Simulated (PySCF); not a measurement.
# C₇H₂₀InN: geometry relaxation

C₇H₂₀InN (In(NH2Me)Et3), computed with PBE0-D3(BJ)/def2-SVP geometry optimisation, gas phase (PySCF 2.14.0).

It belongs to a series of runs on one base structure; here: donor: NH3 to NH2Me.

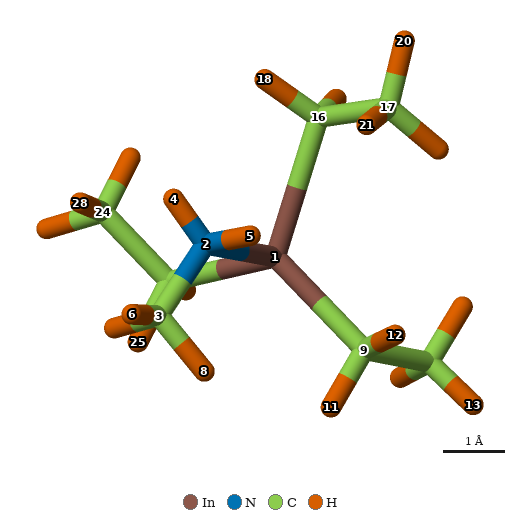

Fig. 1: The structure as given in the input (stick view, seen on its broad side; atoms are numbered from 1 in the order of the input). Sticks mark near contacts. Bond lengths as drawn: C–C 1.52 to 1.57 Å, C–H 1.03 to 1.19 Å, C–In 2.20 to 2.40 Å, C–N 1.43 Å, H–N 0.91 to 1.01 Å and In–N 2.48 Å.

## Summary

```json
{"quantity": "outcome", "value": "converged"}
{"quantity": "total energy", "value": "−523.018436 hartree"}
{"quantity": "dipole moment", "value": "4.00 D"}
{"quantity": "point group", "value": "C1"}
{"quantity": "hardware", "value": "2 CPU threads, shared host"}
{"quantity": "wall time", "value": "4.9 min (CPU time 12 min)"}
{"quantity": "peak memory", "value": "1.4 GiB"}
```

## Input file
```
{"job": {"xc": "PBE0", "basis": "def2-SVP", "d3": "d3bj", "grid": 1, "maxiter": 40, "shake": 0.03, "kind": "geom"}, "charge": 0, "multiplicity": 1}
In     0.002910    -0.148330    -0.467980
N     -0.042920    -0.006020     2.007220
C      0.452270    -1.211040     2.594210
H     -0.867930     0.189250     2.342750
H      0.533050     0.788850     2.244090
H      0.544080    -1.137460     3.706740
H     -0.080670    -2.055150     2.329540
H      1.563560    -1.354590     2.217120
C      2.191390    -0.041890    -0.670940
C      2.571830     0.123840    -2.163210
H      2.592240    -1.005850    -0.333160
H      2.643400     0.753100    -0.109400
H      3.580440     0.180250    -2.353360
H      2.129040    -0.672580    -2.781810
H      2.163250     1.036970    -2.577830
C     -1.176900     1.941510    -0.597280
C     -0.271000     3.119070    -0.297760
H     -2.056470     1.892680     0.082690
H     -1.588750     1.993460    -1.620340
H     -0.892680     4.053020    -0.358290
H      0.065610     3.012120     0.695910
H      0.594900     3.062910    -1.002030
C     -1.201540    -1.975580    -0.766170
C     -2.653560    -1.879990    -0.169920
H     -0.637250    -2.852290    -0.184630
H     -1.294850    -2.232070    -1.762220
H     -3.217170    -2.863590    -0.253410
H     -2.602780    -1.654090     0.952790
H     -3.163020    -1.098720    -0.672790
```

The first line tells a small driver script what to run in PySCF; the rest is the geometry in Å.

Command:
```bash
OMP_NUM_THREADS=2 python <driver script> task.json out
```

## What the program printed
```
step   0  E = -522.96482937  max force = 0.123583
step   1  E = -523.01543605  max force = 0.010566
step   2  E = -523.01724004  max force = 0.007844
step   3  E = -523.01785940  max force = 0.002259
step   4  E = -523.01800218  max force = 0.001268
step   5  E = -523.01807802  max force = 0.001411
step   6  E = -523.01810382  max force = 0.000917
step   7  E = -523.01813576  max force = 0.000608
step   8  E = -523.01815999  max force = 0.001026
step   9  E = -523.01818139  max force = 0.001505
step  10  E = -523.01819723  max force = 0.001418
step  11  E = -523.01822387  max force = 0.000758
step  12  E = -523.01827927  max force = 0.000852
step  13  E = -523.01833954  max force = 0.000952
step  14  E = -523.01837592  max force = 0.000726
step  15  E = -523.01840274  max force = 0.000355
step  16  E = -523.01842278  max force = 0.000266
step  17  E = -523.01843639  max force = 0.000246
optimisation converged
```

## Trajectory as extended XYZ (Å, eV, eV/Å), 7 of the 18 frames kept, from step=0 to step=17
```
29
Properties=species:S:1:pos:R:3:forces:R:3 step=0 energy=-14230.59785
In    0.0029   -0.1483   -0.4680   -0.9746   1.4028   0.1621
N    -0.0429   -0.0060    2.0072    5.1869  -1.2083  -2.8982
C     0.4523   -1.2110    2.5942    4.6214   1.6056   1.0836
H    -0.8679    0.1893    2.3428   -6.3549   1.4614   2.1666
H     0.5331    0.7889    2.2441    0.4072   0.2314  -0.0297
H     0.5441   -1.1375    3.7067   -0.1929  -0.2437  -0.3765
H    -0.0807   -2.0551    2.3295   -1.5552  -2.0681  -0.7631
H     1.5636   -1.3546    2.2171   -2.0522   0.0239   0.6318
C     2.1914   -0.0419   -0.6709   -0.3264  -0.7969  -1.4897
C     2.5718    0.1238   -2.1632   -3.1513  -0.3840   0.9104
H     2.5922   -1.0058   -0.3332    0.1802  -0.0582   0.2888
H     2.6434    0.7531   -0.1094    0.3098   0.6757   0.7435
H     3.5804    0.1802   -2.3534    3.0958  -0.1212  -0.3793
H     2.1290   -0.6726   -2.7818    0.1747  -0.1646  -0.0064
H     2.1633    1.0370   -2.5778   -0.3670   0.6935  -0.1704
C    -1.1769    1.9415   -0.5973    0.2328  -1.6610  -0.1598
C    -0.2710    3.1191   -0.2978   -1.1849  -0.2143  -1.7321
H    -2.0565    1.8927    0.0827    0.2703  -0.0187  -0.1251
H    -1.5888    1.9935   -1.6203   -0.0021   0.0337   0.0306
H    -0.8927    4.0530   -0.3583    0.9085  -0.1398  -0.1597
H     0.0656    3.0121    0.6959    0.9050   0.1671   1.6536
H     0.5949    3.0629   -1.0020   -0.3800   0.6696   0.4494
C    -1.2015   -1.9756   -0.7662    0.1861  -0.9261   4.5536
C    -2.6536   -1.8800   -0.1699    1.7867  -1.6287   1.5648
H    -0.6372   -2.8523   -0.1846   -0.9600   1.5380  -1.3773
H    -1.2949   -2.2321   -1.7622    0.1214  -0.7789  -2.7090
H    -3.2172   -2.8636   -0.2534    0.4125   0.9541  -0.0910
H    -2.6028   -1.6541    0.9528   -0.2264  -0.0817  -1.2591
H    -3.1630   -1.0987   -0.6728   -1.0714   1.0375  -0.5123
29
Properties=species:S:1:pos:R:3:forces:R:3 step=3 energy=-14232.04087
In   -0.0534   -0.0897   -0.4578   -0.0433   0.0352   0.0200
N    -0.0393   -0.0316    1.9642   -0.0531  -0.0167  -0.0072
C     0.4852   -1.2484    2.5730   -0.0339  -0.0091  -0.0123
H    -0.9800    0.1785    2.3024    0.0847  -0.0166  -0.0665
H     0.5383    0.7759    2.1956   -0.0161   0.0008   0.0379
H     0.5160   -1.2124    3.6753    0.0404  -0.0003   0.0015
H    -0.1389   -2.1033    2.2724    0.0321   0.0287   0.0003
H     1.5011   -1.4295    2.1926   -0.0251  -0.0224   0.0418
C     2.1347   -0.0182   -0.7040   -0.0419  -0.0660  -0.0583
C     2.5547    0.1726   -2.1594    0.1042   0.0018   0.0107
H     2.5724   -0.9500   -0.3057    0.0050   0.0074   0.0072
H     2.5361    0.8017   -0.0830   -0.0227   0.0142   0.0053
H     3.6529    0.2218   -2.2881   -0.0438   0.0057   0.0151
H     2.2036   -0.6539   -2.7996   -0.0177   0.0054  -0.0049
H     2.1458    1.1028   -2.5882   -0.0085   0.0011  -0.0034
C    -1.1347    1.8219   -0.6275   -0.0098  -0.0024  -0.0643
C    -0.2743    3.0416   -0.3328    0.1162   0.0908   0.0630
H    -2.0025    1.7876    0.0547   -0.0268  -0.0154  -0.0101
H    -1.5633    1.9001   -1.6412   -0.0152  -0.0270  -0.0003
H    -0.8208    3.9991   -0.4220   -0.0203  -0.0242   0.0084
H     0.1452    3.0196    0.6905   -0.0126   0.0064  -0.0389
H     0.5912    3.1104   -1.0138   -0.0162  -0.0179   0.0122
C    -1.2069   -1.9501   -0.6784    0.0677  -0.0110   0.0298
C    -2.6057   -1.8510   -0.0827   -0.0663  -0.0206   0.0130
H    -0.6418   -2.7763   -0.2103   -0.0172   0.0245  -0.0171
H    -1.2609   -2.2066   -1.7508   -0.0060   0.0338   0.0226
H    -3.1903   -2.7841   -0.1876    0.0216   0.0079   0.0142
H    -2.5819   -1.6183    0.9975   -0.0037  -0.0203  -0.0125
H    -3.2019   -1.0523   -0.5548    0.0284   0.0060  -0.0071
29
Properties=species:S:1:pos:R:3:forces:R:3 step=6 energy=-14232.04752
In   -0.0696   -0.0722   -0.4646    0.0014  -0.0169  -0.0132
N    -0.0410   -0.0499    1.9542    0.0471   0.0229   0.0018
C     0.4672   -1.2702    2.5698    0.0069  -0.0013  -0.0035
H    -0.9884    0.1548    2.2681   -0.0349  -0.0010   0.0009
H     0.5262    0.7558    2.2163   -0.0078   0.0002   0.0078
H     0.4888   -1.2329    3.6723   -0.0054  -0.0006   0.0002
H    -0.1557   -2.1205    2.2598   -0.0088  -0.0054   0.0015
H     1.4871   -1.4622    2.2085    0.0028   0.0024  -0.0065
C     2.1165   -0.0274   -0.7164    0.0080   0.0145   0.0153
C     2.5777    0.1825   -2.1556   -0.0188   0.0014  -0.0031
H     2.5465   -0.9602   -0.3119   -0.0041  -0.0051  -0.0056
H     2.5021    0.7884   -0.0787    0.0051  -0.0065   0.0019
H     3.6774    0.2297   -2.2508    0.0101  -0.0015  -0.0017
H     2.2376   -0.6298   -2.8196    0.0030  -0.0010   0.0014
H     2.1831    1.1211   -2.5800    0.0019  -0.0006   0.0013
C    -1.1244    1.8505   -0.6584   -0.0136   0.0042   0.0248
C    -0.2573    3.0651   -0.3443   -0.0177  -0.0189  -0.0171
H    -2.0105    1.8246    0.0014    0.0020   0.0042  -0.0062
H    -1.5318    1.9241   -1.6812    0.0173   0.0015  -0.0076
H    -0.8006    4.0225   -0.4442    0.0040   0.0053   0.0016
H     0.1403    3.0390    0.6855    0.0037   0.0008   0.0100
H     0.6199    3.1240   -1.0096    0.0030   0.0036  -0.0007
C    -1.2154   -1.9367   -0.6634   -0.0110   0.0063  -0.0001
C    -2.6080   -1.8738   -0.0460    0.0119   0.0012   0.0053
H    -0.6308   -2.7630   -0.2234    0.0094  -0.0019  -0.0027
H    -1.2868   -2.1709   -1.7391   -0.0084  -0.0067  -0.0056
H    -3.1770   -2.8140   -0.1640   -0.0032  -0.0004  -0.0033
H    -2.5740   -1.6687    1.0391    0.0001   0.0006   0.0014
H    -3.2184   -1.0720   -0.4934   -0.0043  -0.0012   0.0018
29
Properties=species:S:1:pos:R:3:forces:R:3 step=8 energy=-14232.04905
In   -0.0742   -0.0644   -0.4775    0.0100   0.0034   0.0000
N    -0.0584   -0.0437    1.9427   -0.0527   0.0164   0.0026
C     0.4389   -1.2697    2.5555    0.0207  -0.0045   0.0019
H    -1.0172    0.1498    2.2322    0.0221  -0.0036   0.0038
H     0.4948    0.7625    2.2311    0.0017   0.0008  -0.0092
H     0.4451   -1.2411    3.6585   -0.0090  -0.0037  -0.0011
H    -0.1816   -2.1164    2.2299    0.0042   0.0048   0.0030
H     1.4640   -1.4598    2.2074   -0.0024  -0.0029  -0.0046
C     2.1143   -0.0404   -0.7162    0.0071   0.0097   0.0082
C     2.5942    0.1830   -2.1474   -0.0194   0.0058   0.0057
H     2.5274   -0.9845   -0.3205   -0.0015  -0.0023  -0.0044
H     2.5039    0.7612   -0.0631    0.0036  -0.0078   0.0023
H     3.6959    0.2158   -2.2291   -0.0022  -0.0012  -0.0054
H     2.2497   -0.6149   -2.8263    0.0060  -0.0045  -0.0004
H     2.2170    1.1328   -2.5627    0.0058  -0.0012   0.0018
C    -1.1113    1.8681   -0.6830    0.0156  -0.0207  -0.0168
C    -0.2421    3.0716   -0.3364   -0.0102  -0.0142   0.0253
H    -2.0205    1.8493   -0.0564   -0.0072  -0.0007  -0.0027
H    -1.4762    1.9468   -1.7215   -0.0045   0.0116   0.0020
H    -0.7714    4.0357   -0.4465    0.0022   0.0033  -0.0070
H     0.1213    3.0355    0.7063    0.0050   0.0052  -0.0061
H     0.6564    3.1239   -0.9729    0.0045   0.0057   0.0000
C    -1.2237   -1.9281   -0.6717   -0.0092  -0.0057  -0.0057
C    -2.5979   -1.8884   -0.0121    0.0271  -0.0035   0.0073
H    -0.6193   -2.7555   -0.2610    0.0021  -0.0053  -0.0075
H    -1.3266   -2.1494   -1.7481   -0.0003   0.0062   0.0093
H    -3.1613   -2.8315   -0.1335   -0.0097   0.0035  -0.0006
H    -2.5327   -1.7076    1.0760   -0.0048   0.0041  -0.0009
H    -3.2282   -1.0830   -0.4235   -0.0046   0.0013  -0.0008
29
Properties=species:S:1:pos:R:3:forces:R:3 step=11 energy=-14232.05078
In   -0.0688   -0.0662   -0.5156    0.0070   0.0110   0.0213
N    -0.1319   -0.0195    1.9021   -0.0347  -0.0376  -0.0096
C     0.3865   -1.2343    2.5214   -0.0099   0.0132   0.0014
H    -1.1086    0.1353    2.1512    0.0160  -0.0060   0.0244
H     0.3792    0.8034    2.2189    0.0079   0.0088  -0.0226
H     0.3563   -1.2158    3.6242    0.0100   0.0033   0.0015
H    -0.1984   -2.0967    2.1725    0.0042  -0.0019  -0.0072
H     1.4258   -1.3904    2.1998    0.0023   0.0022   0.0122
C     2.1246   -0.1023   -0.6988   -0.0132  -0.0299  -0.0162
C     2.6329    0.1644   -2.1123    0.0329  -0.0001  -0.0044
H     2.4914   -1.0810   -0.3435    0.0057   0.0039   0.0011
H     2.5351    0.6499   -0.0021   -0.0037   0.0080   0.0027
H     3.7363    0.1569   -2.1810   -0.0066   0.0027   0.0081
H     2.2702   -0.5912   -2.8293   -0.0080   0.0055  -0.0001
H     2.3001    1.1452   -2.4912   -0.0082   0.0013  -0.0025
C    -1.0588    1.8840   -0.7636    0.0119   0.0157  -0.0340
C    -0.2195    3.0584   -0.2733    0.0199   0.0315   0.0074
H    -2.0366    1.8630   -0.2510    0.0002  -0.0167   0.0030
H    -1.2950    2.0101   -1.8342   -0.0053   0.0016   0.0036
H    -0.7166    4.0362   -0.4119   -0.0047  -0.0078   0.0037
H     0.0196    2.9842    0.8029   -0.0106  -0.0039  -0.0022
H     0.7491    3.1181   -0.7974   -0.0064  -0.0097  -0.0003
C    -1.2515   -1.9105   -0.7156    0.0228  -0.0081   0.0244
C    -2.5697   -1.8839    0.0490   -0.0390   0.0089  -0.0017
H    -0.6293   -2.7630   -0.3917   -0.0124  -0.0006  -0.0007
H    -1.4411   -2.0791   -1.7891   -0.0032   0.0150  -0.0087
H    -3.1653   -2.8065   -0.0786    0.0120  -0.0032   0.0016
H    -2.4221   -1.7645    1.1376    0.0052  -0.0065  -0.0022
H    -3.2135   -1.0467   -0.2692    0.0077  -0.0005  -0.0038
29
Properties=species:S:1:pos:R:3:forces:R:3 step=14 energy=-14232.05492
In   -0.0681   -0.0842   -0.5396   -0.0034  -0.0107  -0.0042
N    -0.1787   -0.0180    1.8720    0.0373   0.0004   0.0022
C     0.4103   -1.1880    2.5134    0.0042   0.0022  -0.0005
H    -1.1593    0.0885    2.1282   -0.0184  -0.0018   0.0027
H     0.2902    0.8378    2.1668   -0.0052   0.0027  -0.0012
H     0.3726   -1.1536    3.6156   -0.0029  -0.0013   0.0000
H    -0.1156   -2.0913    2.1738   -0.0021  -0.0027  -0.0008
H     1.4600   -1.2828    2.2021    0.0008   0.0022  -0.0003
C     2.1269   -0.1768   -0.6790   -0.0013   0.0001  -0.0047
C     2.6724    0.1528   -2.0653   -0.0013   0.0039   0.0011
H     2.4629   -1.1807   -0.3670    0.0016  -0.0001  -0.0014
H     2.5408    0.5288    0.0638   -0.0024  -0.0009   0.0038
H     3.7763    0.1235   -2.1102    0.0034   0.0000  -0.0001
H     2.3075   -0.5536   -2.8296    0.0008   0.0001   0.0006
H     2.3684    1.1598   -2.3972   -0.0004  -0.0002   0.0001
C    -1.0063    1.8849   -0.8410   -0.0158   0.0106   0.0235
C    -0.2280    3.0397   -0.2193   -0.0033  -0.0085  -0.0186
H    -2.0347    1.8491   -0.4399    0.0029   0.0043  -0.0029
H    -1.1235    2.0486   -1.9258    0.0122  -0.0089  -0.0038
H    -0.7041    4.0231   -0.3867    0.0008   0.0024   0.0018
H    -0.1224    2.9328    0.8752   -0.0020   0.0006   0.0058
H     0.7958    3.1080   -0.6231    0.0013   0.0009   0.0017
C    -1.3030   -1.8921   -0.7574   -0.0168   0.0178  -0.0055
C    -2.5884   -1.8637    0.0622    0.0006  -0.0021  -0.0017
H    -0.6991   -2.7805   -0.5059    0.0041   0.0010   0.0049
H    -1.5466   -1.9931   -1.8288    0.0037  -0.0110  -0.0031
H    -3.2186   -2.7590   -0.0900    0.0003  -0.0004  -0.0016
H    -2.3925   -1.8122    1.1484    0.0021   0.0002   0.0003
H    -3.2146   -0.9901   -0.1852   -0.0008  -0.0006   0.0019
29
Properties=species:S:1:pos:R:3:forces:R:3 step=17 energy=-14232.05657
In   -0.0793   -0.0955   -0.5477   -0.0044   0.0045  -0.0031
N    -0.1852   -0.0260    1.8639   -0.0126   0.0057   0.0013
C     0.4402   -1.1762    2.5062    0.0011  -0.0015   0.0005
H    -1.1690    0.0498    2.1219    0.0111  -0.0008  -0.0051
H     0.2565    0.8454    2.1550    0.0003  -0.0015   0.0026
H     0.3981   -1.1437    3.6083   -0.0006  -0.0007  -0.0004
H    -0.0555   -2.0962    2.1650    0.0020   0.0016   0.0005
H     1.4932   -1.2362    2.1975   -0.0003  -0.0011  -0.0007
C     2.1164   -0.1983   -0.6730    0.0031   0.0026   0.0025
C     2.6818    0.1761   -2.0396   -0.0042   0.0023   0.0017
H     2.4464   -1.2123   -0.3888   -0.0010  -0.0008  -0.0037
H     2.5219    0.4816    0.0983    0.0009  -0.0031   0.0008
H     3.7863    0.1456   -2.0698   -0.0013   0.0009  -0.0015
H     2.3262   -0.5036   -2.8320    0.0010  -0.0008  -0.0005
H     2.3840    1.1942   -2.3419    0.0006   0.0001  -0.0003
C    -0.9893    1.8842   -0.8706    0.0058  -0.0110  -0.0039
C    -0.2311    3.0290   -0.2088   -0.0013   0.0005   0.0120
H    -2.0376    1.8598   -0.5258   -0.0028   0.0011  -0.0016
H    -1.0428    2.0476   -1.9607   -0.0053   0.0061   0.0009
H    -0.6835    4.0189   -0.4024    0.0013  -0.0003  -0.0036
H    -0.1898    2.9231    0.8905    0.0004   0.0012  -0.0031
H     0.8147    3.0831   -0.5543    0.0006  -0.0002   0.0006
C    -1.3326   -1.8896   -0.7695    0.0030  -0.0090  -0.0039
C    -2.6051   -1.8660    0.0699    0.0048   0.0019  -0.0003
H    -0.7298   -2.7839   -0.5361   -0.0008   0.0008   0.0033
H    -1.5914   -1.9791   -1.8386    0.0022   0.0005   0.0039
H    -3.2429   -2.7548   -0.0875   -0.0020   0.0007   0.0007
H    -2.3906   -1.8347    1.1535   -0.0014   0.0001   0.0002
H    -3.2297   -0.9846   -0.1526   -0.0004   0.0005   0.0002
```

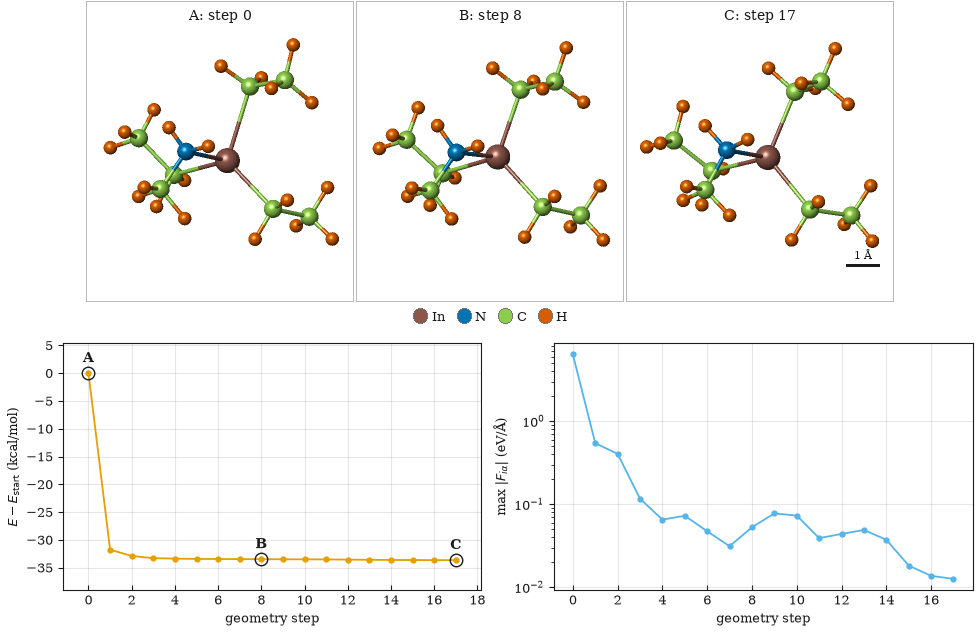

Fig. 2: Frames of the relaxation (ball-and-stick view, seen on its broad side) above the curves, on which the letters mark them (steps are counted from 0).

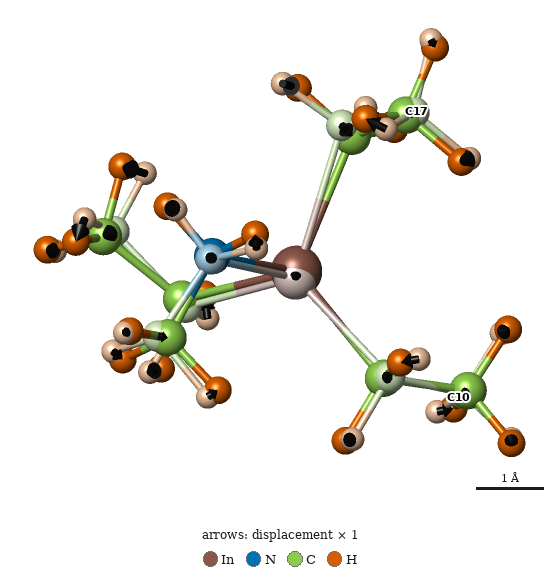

Fig. 3: Start (faint) and end (solid) with the displacements as black arrows, at true length (ball-and-stick view, seen on its broad side). The two geometries are laid on each other by the best rigid fit. The largest move after the best rigid fit is that of H29, 0.64 Å. Largest moves by element: H 0.64 Å, C 0.35 Å, N 0.16 Å, In 0.13 Å. Among the contacts that change: In1–C16 2.403 → 2.203 Å, N2–H4 0.912 → 1.020 Å, C23–H25 1.194 → 1.103 Å, C3–H8 1.182 → 1.099 Å. Among the angles that change: H20–C17–H22 115.9° → 106.8°, In1–C9–H12 114.0° → 107.3°, N2–In1–C16 89.7° → 95.9°. Over 17 geometry steps the energy falls by 33.6 kcal/mol. The largest force component goes from 6.4 to 0.013 eV/Å. (Atoms are counted from 1 in the order of the input.)

Hardware used: 2 threads of Intel Xeon 6975P-C. The machine was shared with other jobs.
